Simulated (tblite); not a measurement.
# GFN1-xTB run of GeClF3 (SMILES [F][Ge]([F])([F])[Cl])

Aim: the vertical singlet–triplet gap of GeClF3 at GFN1-xTB, from 2 runs. 

The results are computed with tblite 0.8.0.

9 further runs of the same task are left out: 9 set aside as unsound or not needed.

## Step 1: The system as given

GeClF3: 5 atoms, total charge 0, spin state singlet. SMILES: `[F][Ge]([F])([F])[Cl]`. The coordinates come from a PBE0-D4/def2-TZVP relaxation.

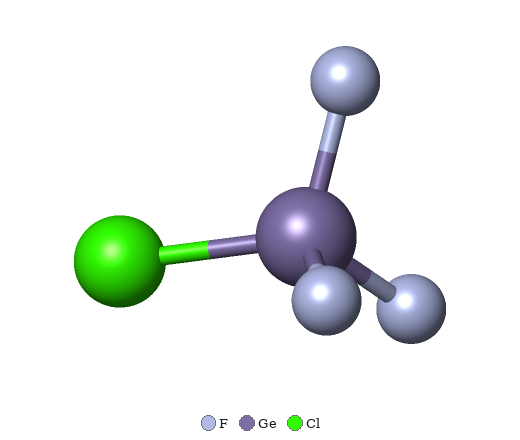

The structure, seen from a chosen angle (fluorine light blue, germanium purple, chlorine green).

## Step 2: Energy and forces at GFN1-xTB

The input, run.py:

```python
"""GFN1-xTB energy and gradient with ASE"""
import json
import numpy as np
from ase import Atoms
from ase.units import Bohr
from tblite.ase import TBLite
from ase.units import kcal, mol as mol_
from ase.units import Debye

molecule = Atoms(["F", "Ge", "F", "F", "Cl"], positions=Bohr * np.array([
    [-1.910891, -0.994752, 2.405432],
    [0.019086, -0.118675, -0.004346],
    [2.966492, -1.196953, 0.667073],
    [-0.987760, -1.622519, -2.654687],
    [0.007559, 3.793625, -0.491707],
]))
start = molecule.get_positions()

molecule.calc = TBLite(method="GFN1-xTB", accuracy=0.1, spin_polarization=1.0, verbosity=0)
print(f"Potential energy: {molecule.get_potential_energy() / (kcal / mol_):.6f} kcal/mol")
print(f"Dipole: {np.linalg.norm(molecule.get_dipole_moment()) / Debye:.4f} D")
print("Charges:", np.round(molecule.get_charges(), 4))
print("Forces (eV/angstrom):")
for a, F in zip(molecule, molecule.get_forces()):
    print(f"{a.symbol:<2} {F[0]:11.6f} {F[1]:11.6f} {F[2]:11.6f}")
json.dump(dict(energy=molecule.get_potential_energy(), forces=molecule.get_forces().tolist(), dipole=molecule.get_dipole_moment().tolist(), charges=molecule.get_charges().tolist(),
               symbols=molecule.get_chemical_symbols(), start=start.tolist(), final=molecule.positions.tolist()), open("results.json", "w"))
```

Command:

```
python run.py
```

Log:

```text
Potential energy: -13464.362254 kcal/mol
Dipole: 1.7383 D
Charges: [-0.2728  0.7633 -0.2729 -0.2728  0.0553]
Forces (eV/angstrom):
F     0.238643    0.073169   -0.293528
Ge    0.000941    0.154151   -0.019164
F    -0.365567    0.098714   -0.078907
F     0.124586    0.150979    0.332221
Cl    0.001398   -0.477013    0.059378
```

Run time: 0.49 s. Hardware: 1 thread of Intel Xeon at 2.50GHz (Skylake/Cascade Lake), shared host.

## Step 3: The triplet at the same level

The input, geom.xyz:

```xyz
5

F     -1.011200    -0.526400     1.272900
Ge     0.010100    -0.062800    -0.002300
F      1.569800    -0.633400     0.353000
F     -0.522700    -0.858600    -1.404800
Cl     0.004000     2.007500    -0.260200
```

The input, script.py:

```python
import json
import numpy as np
from tblite.interface import Calculator
from tblite.interface import symbols_to_numbers

symbols = list(map(str, np.loadtxt("geom.xyz", skiprows=2, usecols=0, dtype=str, ndmin=1)))
numbers = np.array(symbols_to_numbers(symbols))
positions = np.loadtxt("geom.xyz", skiprows=2, usecols=(1, 2, 3), ndmin=2) / 0.52917721

calculator = Calculator("GFN1-xTB", numbers, positions, charge=0, uhf=2)
calculator.set("accuracy", 0.1)
calculator.add("spin-polarization", 1.0)
result = calculator.singlepoint()

print(f"E(total): {result.get('energy'):.8f} Eh")
eps = np.atleast_2d(result.get("orbital-energies")) * 27.211386
occ = np.atleast_2d(result.get("orbital-occupations"))
filled = occ.sum(axis=0) if eps.shape[0] == 1 else occ[0]
homo = np.nonzero(filled > 0.5)[0].max()
print(f"HOMO {eps[0, homo]:.4f} eV")
if homo + 1 < eps.shape[1]:
    print(f"LUMO {eps[0, homo + 1]:.4f} eV, gap {eps[0, homo + 1] - eps[0, homo]:.4f} eV")
mu = result.get("dipole") * 2.541746
print(f"Dipole moment: {np.linalg.norm(mu):.4f} D, components " + " ".join(f"{c:.4f}" for c in mu))
q = result.get("charges")
g = result.get("gradient")
print("atom     charge      dE/dx        dE/dy        dE/dz   (Eh/bohr)")
for i, s in enumerate(symbols):
    print(f"{s:<2}{i + 1:<3} {q[i]:9.4f} {g[i, 0]:12.7f} {g[i, 1]:12.7f} {g[i, 2]:12.7f}")
print(f"gradient norm {np.linalg.norm(g):.6f} Eh/bohr")
out = {k: np.asarray(result.get(k)).tolist() for k in ("energy", "gradient", "charges", "dipole", "orbital-energies", "orbital-occupations")}
out.update(symbols=symbols, positions=(positions * 0.529177210903).tolist())
json.dump(out, open("results.json", "w"))
```

Command:

```
python script.py
```

Log:

```text
------------------------------------------------------------
  cycle        total energy    energy error   density error
------------------------------------------------------------
      1     -20.69438932017  -2.0715553E+01   5.1925276E-01
      2     -21.00631336037  -3.1192404E-01   2.5255029E-01
      3     -20.91879828909   8.7515071E-02   2.2581653E-01
      4     -21.16119275735  -2.4239447E-01   8.6860525E-02
      5     -21.20389191233  -4.2699155E-02   7.0485082E-02
      6     -21.21084666954  -6.9547572E-03   3.0734838E-02
      7     -21.20326943350   7.5772360E-03   6.4457709E-02
      8     -21.20621252381  -2.9430903E-03   5.4246308E-02
      9     -21.21204537359  -5.8328498E-03   8.1041054E-03
     10     -21.21203982902   5.5445679E-06   8.4971809E-03
     11     -21.21210819208  -6.8363058E-05   5.3103257E-03
     12     -21.21214979076  -4.1598686E-05   1.0124221E-03
     13     -21.21215067142  -8.8066125E-07   5.9366473E-04
     14     -21.21215113941  -4.6798577E-07   1.3625027E-04
     15     -21.21215117061  -3.1195373E-08   4.9531398E-05
     16     -21.21215117433  -3.7259156E-09   2.3730615E-05
     17     -21.21215117518  -8.4731511E-10   4.0528645E-06
     18     -21.21215117519  -1.0334844E-11   2.4543712E-06
     19     -21.21215117520  -1.2200019E-11   4.8693537E-07
------------------------------------------------------------

 total:                                   0.021 sec
E(total): -21.21215118 Eh
HOMO -6.4676 eV
LUMO -3.8050 eV, gap 2.6627 eV
Dipole moment: 3.4349 D, components -0.0106 3.4085 -0.4246
atom     charge      dE/dx        dE/dy        dE/dz   (Eh/bohr)
F 1     -0.3084    0.0378614    0.0191351   -0.0475186
Ge2      0.7269   -0.0000821    0.0224647   -0.0027977
F 3     -0.3084   -0.0578181    0.0230979   -0.0134141
F 4     -0.3084    0.0197524    0.0314513    0.0517534
Cl5      0.1983    0.0002863   -0.0961490    0.0119769
gradient norm 0.148568 Eh/bohr
```

Run time: 0.38 s. Hardware: 1 thread of Intel Xeon at 2.50GHz (Skylake/Cascade Lake), shared host.

## Step 4: Outcome

At GFN1-xTB:

| quantity | value |
| --- | --- |
| singlet: total energy | -21.45683 Eh |
| singlet: dipole moment | 1.74 D |
| singlet: largest force on an atom | 0.481 eV/Å |
| triplet: total energy | -21.21215 Eh |
| triplet: dipole moment | 3.43 D |
| triplet: HOMO energy (as the program lists it) | -6.47 eV |
| triplet: LUMO energy (as the program lists it) | -3.80 eV |
| triplet: largest force on an atom | 4.982 eV/Å |
| vertical energy of the triplet above the singlet | 6.658 eV |

At this shape the triplet lies 6.66 eV (154 kcal/mol) above the singlet. The largest force (singlet) is 0.48 eV/Å: the shape isn't a stationary point for this species at this level. Mulliken charges (singlet) run from -0.27 on F3 to +0.76 on Ge2.
